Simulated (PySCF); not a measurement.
# C4H8Se: runs on many settings, part 2 of 2

PySCF 2.14.0. Atoms count from 0. Earlier steps stand in the parts before.

### 4 NMR shieldings: PBE0/pcSseg-0

Job settings and geometry (Å):

```
{"job": {"kind": "nmr", "xc": "PBE0", "basis": "pcSseg-0", "pop": true, "scf": {"guess": "atom"}}, "charge": 0, "multiplicity": 1}
C     -0.727227     0.969203     1.043658
C     -0.331458     0.212432     0.029971
C     -1.114386    -0.957396    -0.474814
C      0.957209     0.470906    -0.669611
Se     2.365320    -0.832322    -0.126004
H     -1.656724     0.789463     1.555583
H     -0.142150     1.804016     1.391840
H     -0.482305    -1.845926    -0.481489
H     -1.442910    -0.775959    -1.497978
H     -1.985369    -1.146304     0.145933
H      0.873091     0.324473    -1.748081
H      1.355515     1.463743    -0.460366
H      2.327006    -0.475843     1.273630
```

Method: GIAO PBE0/pcSseg-0 NMR shielding, non-relativistic, gas phase.

What it wrote:

```text
final grid: 100888 points
cycle   1  E = -2555.0423730912  dE =  1.309e+00  |g| = 8.406e-01  |ddm| = 3.811e+00
cycle   2  E = -2555.0144015717  dE =  2.797e-02  |g| = 8.607e-01  |ddm| = 2.111e+00
cycle   3  E = -2555.2274684533  dE = -2.131e-01  |g| = 7.991e-02  |ddm| = 1.384e+00
cycle   4  E = -2555.2290530482  dE = -1.585e-03  |g| = 3.575e-02  |ddm| = 1.788e-01
cycle   5  E = -2555.2293472477  dE = -2.942e-04  |g| = 1.196e-02  |ddm| = 4.576e-02
cycle   6  E = -2555.2293853330  dE = -3.809e-05  |g| = 2.732e-03  |ddm| = 1.802e-02
cycle   7  E = -2555.2293872295  dE = -1.897e-06  |g| = 6.977e-04  |ddm| = 4.250e-03
cycle   8  E = -2555.2293873561  dE = -1.266e-07  |g| = 6.243e-05  |ddm| = 1.070e-03
cycle   9  E = -2555.2293873574  dE = -1.354e-09  |g| = 2.213e-05  |ddm| = 1.647e-04
cycle  10  E = -2555.2293873576  dE = -1.342e-10  |g| = 5.835e-06  |ddm| = 3.918e-05
converged SCF energy = -2555.2293873576

GIAO shielding tensors (ppm)
atom      isotropic    diamagn.    paramagn.     s11        s22        s33       span
  0 C       69.693     255.575    -185.883    -34.482     92.309    151.250    185.731
  1 C       41.296     263.140    -221.844    -84.652     35.606    172.934    257.586
  2 C      170.266     245.614     -75.348    151.586    163.948    195.264     43.678
  3 C      158.761     247.837     -89.076    139.051    154.097    183.135     44.083
  4 Se    1746.267    2990.694   -1244.427   1300.192   1604.228   2334.382   1034.190
  5 H       28.115      31.197      -3.082     25.295     26.861     32.189      6.894
  6 H       28.034      31.684      -3.650     24.517     26.912     32.672      8.155
  7 H       30.561      28.710       1.851     25.088     32.487     34.109      9.022
  8 H       31.472      29.435       2.036     27.341     29.369     37.706     10.365
  9 H       31.505      30.239       1.266     27.338     29.905     37.272      9.934
 10 H       31.022      31.022      -0.001     25.816     29.618     37.630     11.814
 11 H       29.833      31.999      -2.167     23.537     29.121     36.840     13.303
 12 H       31.691      30.278       1.413     22.206     29.612     43.257     21.051
```

Run time: 7.6 s. Hardware: 1 thread of AMD EPYC 9R14, shared host; peak memory 0.49 GiB.

Shifts follow as δ = σ(reference) − σ, with reference shieldings (ppm) from runs at the same level and on the same kind of geometry: 1H TMS 33.29, 13C TMS 195.8, 77Se Me2Se 1840. The references are single molecules in the gas phase. Atoms listed in one row are averaged.

| atoms | environment | σ (ppm) | δ (ppm) |
| --- | --- | --- | --- |
| C1 | fully substituted alkene carbon | 41.3 | 154.5 |
| C0 | terminal =CH2 carbon | 69.7 | 126.1 |
| C3 | allylic sp3 CH2 bonded to Se | 158.8 | 37.1 |
| C2 | allylic methyl carbon | 170.3 | 25.6 |
| H6 | hydrogen on a terminal =CH2 carbon | 28.03 | 5.26 |
| H5 | hydrogen on a terminal =CH2 carbon | 28.11 | 5.18 |
| H10, H11 | hydrogen on an allylic sp3 CH2 bonded to Se | 30.43 | 2.87 |
| H7, H8, H9 | hydrogen on an allylic methyl carbon | 31.18 | 2.11 |
| H12 | hydrogen on a selenium bonded to C | 31.69 | 1.60 |
| Se4 | selenium bonded to C, H | 1746 | 94 |

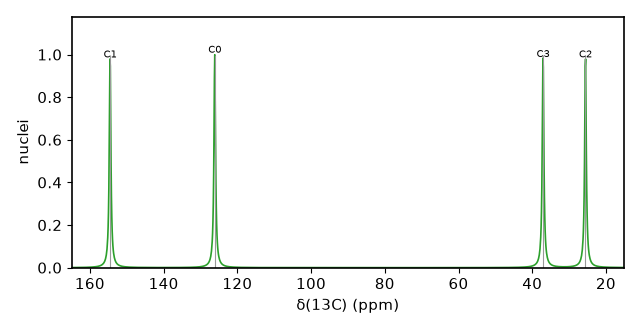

13C lines at the computed shifts, without couplings. Lines are broadened to a width of 0.52 ppm (Lorentzian).

The run also stored atomic charges by several schemes (e):

| atoms | Mulliken | IAO | Hirshfeld | ESP fit |
| --- | --- | --- | --- | --- |
| C0 | -0.35 | -0.32 | -0.11 | -0.66 |
| C1 | -0.19 | 0.02 | 0.01 | 0.33 |
| C2 | -0.60 | -0.44 | -0.11 | -0.40 |
| C3 | -0.76 | -0.38 | -0.07 | -0.54 |
| Se4 | 0.06 | -0.01 | -0.01 | -0.25 |

Hirshfeld charges:

C0 -0.11; C1 0.01; C2 -0.11; C3 -0.07; Se4 -0.01; H5 0.04; H6 0.04; H7 0.03; H8 0.04; H9 0.04; H10 0.04; H11 0.04; H12 0.02

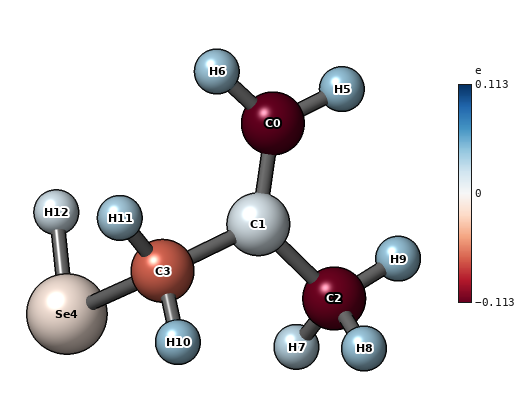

Hirshfeld charges, as colours on the atoms.

Mayer bond orders: C0–C1 1.94, C1–C2 0.98, C1–C3 0.95, C3–Se4 0.94.

### 5 Excited states and response: X3LYP/def2-SVPD

Same as in step 4 but for these lines:

```diff
@@ -1,2 +1,2 @@
-{"job": {"kind": "nmr", "xc": "PBE0", "basis": "pcSseg-0", "pop": true, "scf": {"guess": "atom"}}, "charge": 0, "multiplicity": 1}
+{"job": {"kind": "uv", "xc": "X3LYP", "basis": "def2-SVPD", "nstates": 6, "ntriplets": 0, "tda": false, "scf": {"aux": "def2-universal-jkfit", "level_shift": 0.2}}, "charge": 0, "multiplicity": 1}
 C     -0.727227     0.969203     1.043658
```

Method: TDDFT X3LYP/def2-SVPD, vertical, gas phase, core orbitals frozen in the response.

What it wrote:

```text
final grid: 100888 points
cycle   1  E = -2558.1910697094  dE = -5.448e-01  |g| = 3.043e-01  |ddm| = 5.962e+00
cycle   2  E = -2558.2128314282  dE = -2.176e-02  |g| = 1.829e-01  |ddm| = 9.414e-01
cycle   3  E = -2558.2207519337  dE = -7.921e-03  |g| = 3.515e-02  |ddm| = 3.789e-01
cycle   4  E = -2558.2211262713  dE = -3.743e-04  |g| = 1.391e-02  |ddm| = 1.262e-01
cycle   5  E = -2558.2211828185  dE = -5.655e-05  |g| = 4.238e-03  |ddm| = 3.912e-02
cycle   6  E = -2558.2211895330  dE = -6.714e-06  |g| = 9.331e-04  |ddm| = 1.415e-02
cycle   7  E = -2558.2211902553  dE = -7.223e-07  |g| = 4.830e-04  |ddm| = 5.715e-03
cycle   8  E = -2558.2211904139  dE = -1.587e-07  |g| = 1.572e-04  |ddm| = 2.289e-03
cycle   9  E = -2558.2211904422  dE = -2.831e-08  |g| = 7.126e-05  |ddm| = 9.891e-04
cycle  10  E = -2558.2211904482  dE = -5.916e-09  |g| = 2.735e-05  |ddm| = 4.183e-04
cycle  11  E = -2558.2211904493  dE = -1.170e-09  |g| = 1.351e-05  |ddm| = 1.788e-04
cycle  12  E = -2558.2211904496  dE = -2.410e-10  |g| = 6.726e-06  |ddm| = 7.662e-05
level shift removed, Fock matrix diagonalised once more
converged SCF energy = -2558.2211904496

Static polarisability (au): isotropic 80.389, principal 66.833 76.863 97.472

Singlet excitations
state   eV       nm        f      main configurations
  1   4.4874    276.3   0.00289   H->L 0.95
  2   5.2382    236.7   0.04080   H->L+1 0.93
  3   5.7091    217.2   0.00931   H->L+2 0.78, H-1->L 0.18
  4   5.7995    213.8   0.10526   H-1->L 0.58, H->L+2 0.18, H-1->L+1 0.18
  5   6.3039    196.7   0.20760   H-1->L+1 0.73, H-1->L 0.14, H-1->L+2 0.08
  6   6.4131    193.3   0.00749   H->L+4 0.90
```

It took 14 s on 1 thread of AMD EPYC 9R14, shared host; peak memory 0.77 GiB.

This run: HOMO -6.37 eV, LUMO -0.66 eV; lowest singlet 4.49 eV.

### 6 Shielding tensors: PBE0/STO-3G

Same as in step 5 but for these lines:

```diff
@@ -1,2 +1,2 @@
-{"job": {"kind": "uv", "xc": "X3LYP", "basis": "def2-SVPD", "nstates": 6, "ntriplets": 0, "tda": false, "scf": {"aux": "def2-universal-jkfit", "level_shift": 0.2}}, "charge": 0, "multiplicity": 1}
+{"job": {"kind": "nmr", "xc": "PBE0", "basis": "STO-3G", "pop": false, "scf": {"damp": 0.9, "max_cycle": 97}}, "charge": 0, "multiplicity": 1}
 C     -0.727227     0.969203     1.043658
```

Method: GIAO PBE0/STO-3G NMR shielding, non-relativistic, gas phase.

What it wrote:

```text
damping 0.90 in the first 6 cycles
final grid: 100888 points
cycle   1  E = -2529.7081090741  dE = -2.604e+00  |g| = 4.323e-01  |ddm| = 4.423e+00
cycle   2  E = -2529.7380617158  dE = -2.995e-02  |g| = 3.706e-01  |ddm| = 1.751e-01
cycle   3  E = -2529.7593186816  dE = -2.126e-02  |g| = 3.175e-01  |ddm| = 1.438e-01
cycle   4  E = -2529.7744025448  dE = -1.508e-02  |g| = 2.721e-01  |ddm| = 1.190e-01
cycle   5  E = -2529.7851159105  dE = -1.071e-02  |g| = 2.334e-01  |ddm| = 9.886e-02
cycle   6  E = -2529.8050006366  dE = -1.988e-02  |g| = 1.261e-01  |ddm| = 7.749e-01
cycle   7  E = -2529.8080141652  dE = -3.014e-03  |g| = 1.077e-01  |ddm| = 4.447e-01
cycle   8  E = -2529.8125701348  dE = -4.556e-03  |g| = 1.854e-02  |ddm| = 1.915e-01
cycle   9  E = -2529.8126740922  dE = -1.040e-04  |g| = 5.251e-03  |ddm| = 2.927e-02
cycle  10  E = -2529.8126821591  dE = -8.067e-06  |g| = 1.021e-03  |ddm| = 7.336e-03
cycle  11  E = -2529.8126825130  dE = -3.539e-07  |g| = 1.827e-04  |ddm| = 1.736e-03
cycle  12  E = -2529.8126825243  dE = -1.122e-08  |g| = 3.322e-05  |ddm| = 3.011e-04
cycle  13  E = -2529.8126825247  dE = -4.375e-10  |g| = 4.620e-06  |ddm| = 6.502e-05
converged SCF energy = -2529.8126825247

GIAO shielding tensors (ppm)
atom      isotropic    diamagn.    paramagn.     s11        s22        s33       span
  0 C      133.144     254.394    -121.250     48.184    146.204    205.045    156.861
  1 C      121.390     252.613    -131.224     36.259    118.253    209.658    173.399
  2 C      211.790     245.714     -33.924    201.232    204.815    229.323     28.091
  3 C      204.492     245.974     -41.483    185.394    207.323    220.757     35.363
  4 Se    2455.655    2973.836    -518.181   2217.447   2415.273   2734.245    516.798
  5 H       27.971      32.306      -4.336     24.956     25.867     33.089      8.133
  6 H       28.010      32.840      -4.830     24.465     26.010     33.555      9.089
  7 H       31.169      30.995       0.174     24.819     32.248     36.440     11.622
  8 H       31.620      30.674       0.946     26.506     29.138     39.217     12.712
  9 H       31.330      31.181       0.149     26.007     28.981     39.002     12.995
 10 H       31.250      30.943       0.307     25.766     28.745     39.237     13.471
 11 H       30.742      31.506      -0.765     24.762     28.612     38.852     14.089
 12 H       33.168      33.279      -0.111     23.618     30.659     45.227     21.609
```

Run time: 2.6 s. Hardware: 1 thread of AMD EPYC 9R14, shared host; peak memory 0.51 GiB.

A normal end doesn't make this result sound: the basis STO-3G is minimal. Its shieldings differ from those of step 4 (PBE0/pcSseg-0) by up to 709 ppm (Se4).

### 7 Run by run: electronic excitations

Excitations and ground-state properties, with basis size and wall time:

| run | lowest singlet (eV) | brightest (eV) | f | gap (eV) | α (Å³) | μ (D) | functions | time |
| --- | --- | --- | --- | --- | --- | --- | --- | --- |
| revPBE/def2-SVPD | 4.16 | 6.32 | 0.094 | 4.01 | 12.14 | 1.19 | 185 | 30 s |
| X3LYP/def2-SVPD | 4.49 | 6.30 | 0.208 | 5.71 | 11.91 | 1.20 | 185 | 14 s |

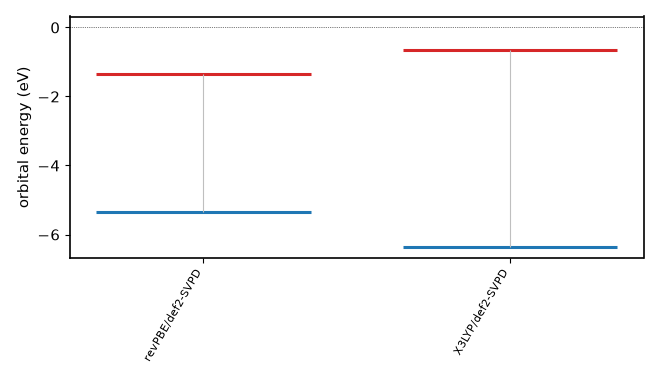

HOMO (blue) and LUMO (red) run by run.

### 8 Outcome

This closing draws on all 2 parts.

| quantity | value |
| --- | --- |
| lowest singlet (revPBE/def2-SVPD) | 4.16 eV (298 nm), f = 0.007 |
| brightest single state of those computed | state 8, 6.32 eV, f = 0.094 |
| lowest triplet | 3.76 eV |
| surface potential, least and greatest | -0.85 V and 0.96 V |
| largest coupling of the table (PBE0/def2-SVPD) | 1J(C,H) C0–H5, 198.3 Hz |
| 13C shifts against TMS (PBE0/pcSseg-0) | 154.5, 126.1, 37.1, 25.6 ppm |
| 1H shifts against TMS (PBE0/pcSseg-0, means over atoms taken as alike) | 5.26, 5.18, 2.87, 2.11, 1.60 ppm |
| 77Se shifts against Me2Se (PBE0/pcSseg-0) | 94 ppm |
| range of the lowest singlet | 4.16 to 4.49 eV |
| property runs in this session | 5, of which 0 failed and 1 gave unsound results |

In words: Single values in the summary come from the first run of each kind that ended normally (revPBE/def2-SVPD; PBE0/def2-SVPD; PBE0/pcSseg-0), which need not be the best level. The first singlet state (HOMO→LUMO 0.98) lies at 4.16 eV and is weak; of the 12 states computed, the strongest absorption comes from state 8 at 6.32 eV. The lowest triplet lies 0.40 eV below the lowest singlet (triplets in Tamm-Dancoff, singlets in full TDDFT). States above −ε(HOMO) lie where TDDFT describes them poorly and they hang on the basis; the brightest is among them. By nearest atom (revPBE/def2-SVPD), the HOMO sits on Se4 76 %; H12 10 % and the LUMO on Se4 29 %; C0, C1 about 16 % each. Of the pairs tabulated at PBE0/def2-SVPD, C0–H5 couples most strongly (198.3 Hz; Fermi contact 197.3 Hz). Couplings across rotatable bonds belong to this one conformer; where others are populated, the observed values are averages. At PBE0/pcSseg-0: Shielding is most anisotropic at Se4 (span 1034 ppm, paramagnetic term -1244 ppm). Spin-orbit coupling is left out, which matters for shieldings and couplings at and beside the heavy atoms. Couplings from bases without tight functions are rough.
